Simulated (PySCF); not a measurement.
## A study: C₆H₈, SMILES `C1=CC=CCC1`

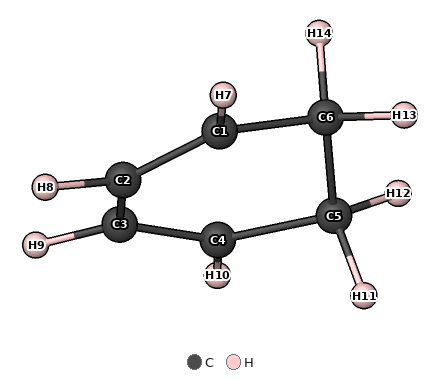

The molecule, with its atoms numbered as below. No frequency check shows the geometry to be a minimum.

Cartesian coordinates (Å):

```
C1      -0.1121    1.4062    0.0642
C2      -1.2506    0.7180    0.1070
C3      -1.2506   -0.7180   -0.1070
C4      -0.1121   -1.4062   -0.0642
C5       1.1866   -0.7227    0.2492
C6       1.1866    0.7227   -0.2492
H7      -0.0935    2.4788    0.1903
H8      -2.1972    1.2044    0.2913
H9      -2.1972   -1.2044   -0.2913
H10     -0.0935   -2.4788   -0.1903
H11      1.3240   -0.7375    1.3380
H12      2.0228   -1.2690   -0.1904
H13      2.0228    1.2690    0.1904
H14      1.3240    0.7375   -1.3380
```

### 1. Bonding charge

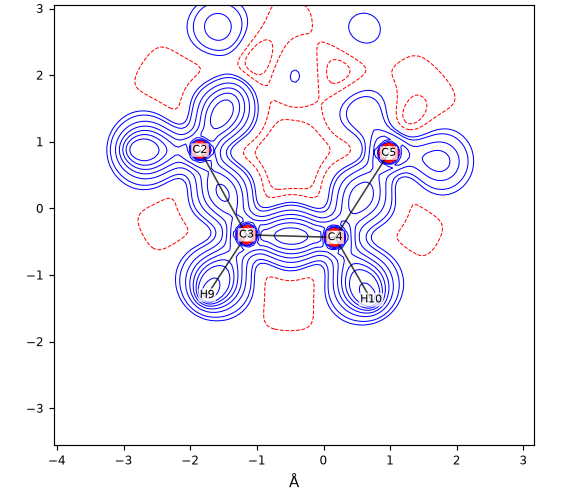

Deformation density (molecule less spherical, spin-averaged free atoms) in the plane of C2, C3, C4, C5, H9 and H10; contours at ±0.05 to ±0.8 e/Å³; solid blue lines: gain, dashed red lines: loss.

Computed with PySCF, ωB97X/cc-pVDZ, geometry: GFN2-xTB.

How much density has each bond in this plane gained at its critical point, relative to the free atoms?

Answer. C4–H10: +0.71 e/Å³ at the bond critical point (bond length 1.08 Å, Mayer order 1.0). C3–H9: +0.71 e/Å³ at the bond critical point (bond length 1.08 Å, Mayer order 1.0). C3–C4: +0.67 e/Å³ at the bond critical point (bond length 1.33 Å, Mayer order 1.9). C2–C3: +0.53 e/Å³ at the bond critical point (bond length 1.45 Å, Mayer order 1.1). C4–C5: +0.48 e/Å³ at the bond critical point (bond length 1.50 Å, Mayer order 1.1). In all, 3.2 electrons gather in the regions of gain relative to the promolecule.

Where do the Hirshfeld charges lie?

Answer. The highest Hirshfeld charge is on H8 and H9 (+0.04 e), the lowest on C5 and C6 (−0.06 e).

### 2. Local ionisation energy

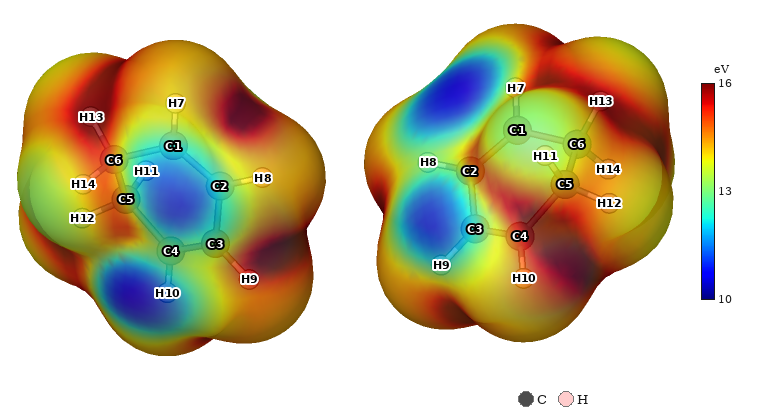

Average local ionisation energy on the surface of electron density 0.001 a.u. (back view left, front view right).

Where are the most loosely bound electrons on this surface?

Answer. The lowest value is 10.8 eV, over C1, off the plane of its three bonds (2.1 Å), and at like points elsewhere. Further minima include 13.1 eV, 1.4 Å from H14. For comparison, the highest occupied orbital lies at −8.3 eV.

### 3. Localised orbitals

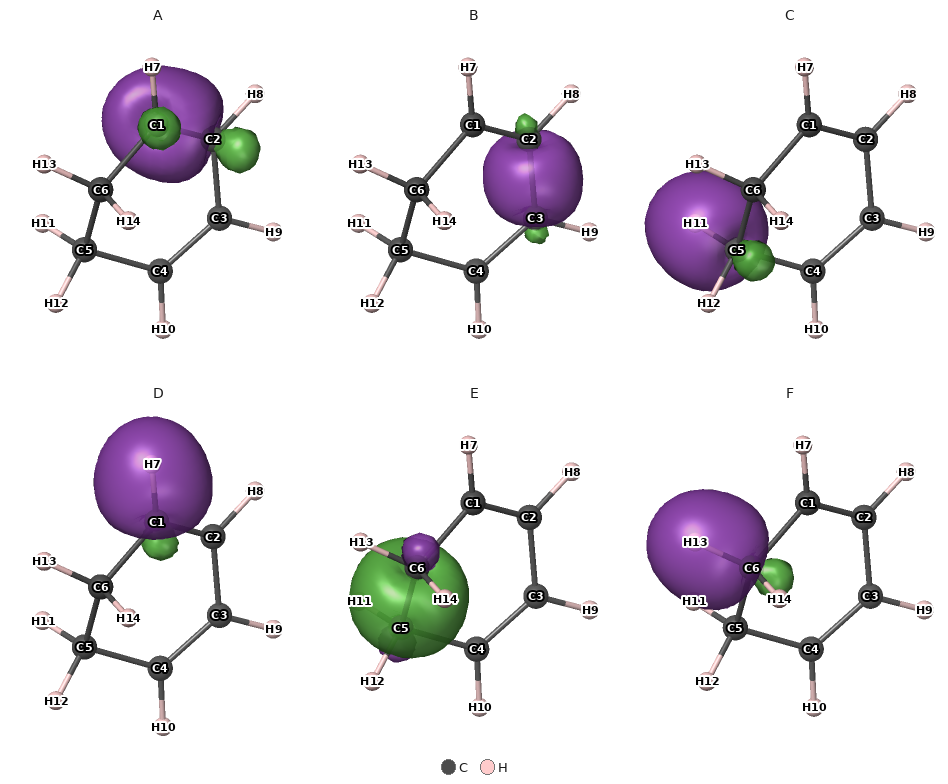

Localised orbitals, occupied; each surface holds about 80 % of the orbital's density. Energies are diagonal elements of the Fock matrix.

Computed with PySCF, B3LYP/def2-SVP, geometry: GFN2-xTB.

What does each orbital represent in a Lewis picture?

Answer. By panel:
- A: bent (banana) bond C2–C1 (C2 49 %, C1 49 %; −12.1 eV)
- B: σ bond C3–C2 (C3 50 %, C2 50 %; −14.8 eV)
- C: σ bond C5–H11 (C5 54 %, H11 45 %; −12.9 eV)
- D: σ bond C1–H7 (C1 55 %, H7 45 %; −13.3 eV)
- E: σ bond C6–C5 (C6 50 %, C5 50 %; −13.8 eV)
- F: σ bond C6–H13 (C6 54 %, H13 45 %; −12.9 eV)

Which localisation scheme gives orbitals like these: Pipek–Mezey, IBO or Foster–Boys?

Answer. Foster–Boys: it mixes σ and π into equivalent bent bonds, while the other two keep them apart.

### 4. Magnetic shielding

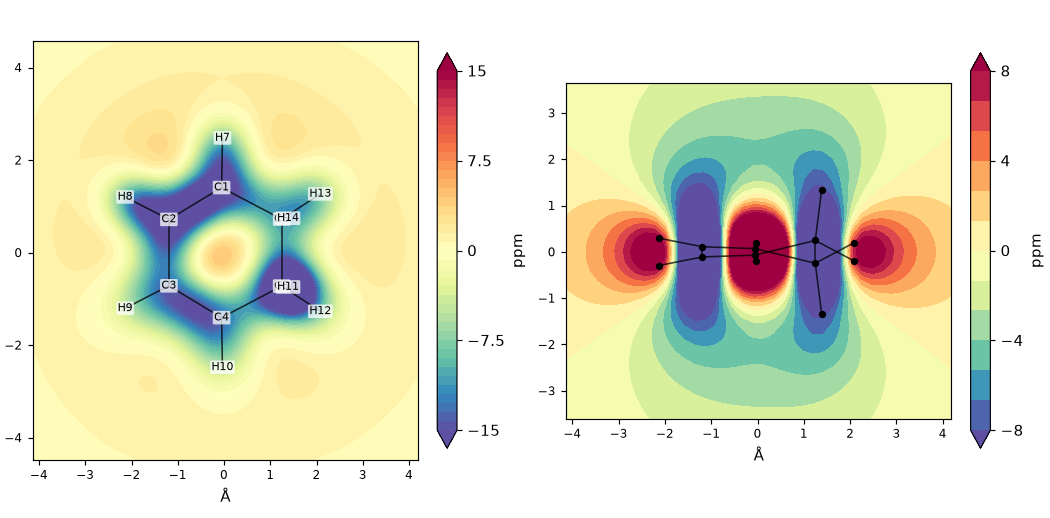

NICSzz (the component normal to the ring) 1.0 Å above the plane of the 6-membered ring C1/C2/C3/C4/C5/C6 (left) and NICSzz (the component normal to the ring) in a plane perpendicular to the same ring (right); GIAO shieldings; atoms are projected onto the map; negative values mean shielding.

Computed with PySCF, PBE0/def2-SVP, geometry: GFN2-xTB.

Is the ring aromatic by this magnetic criterion?

Answer. It is neither clearly shielded nor deshielded above its centre; an sp³ atom breaks the ring's conjugation, so the values mix its σ bonds and separate π bonds and show no closed π ring current: NICS(0) = +2.9, NICS(1) = −0.5, NICS(1)zz = +4.3 ppm.

What absolute proton shieldings does the same calculation give?

Answer. From 25.9 ppm (H8 and H9) to 29.9 ppm (H12 and H13).

Cost: 3 timed runs behind this (inputs of 14 atoms) took 15 to 34 s of wall time each, on one thread of Intel Xeon Platinum 8488C (Sapphire Rapids). The hosts were shared with other jobs.
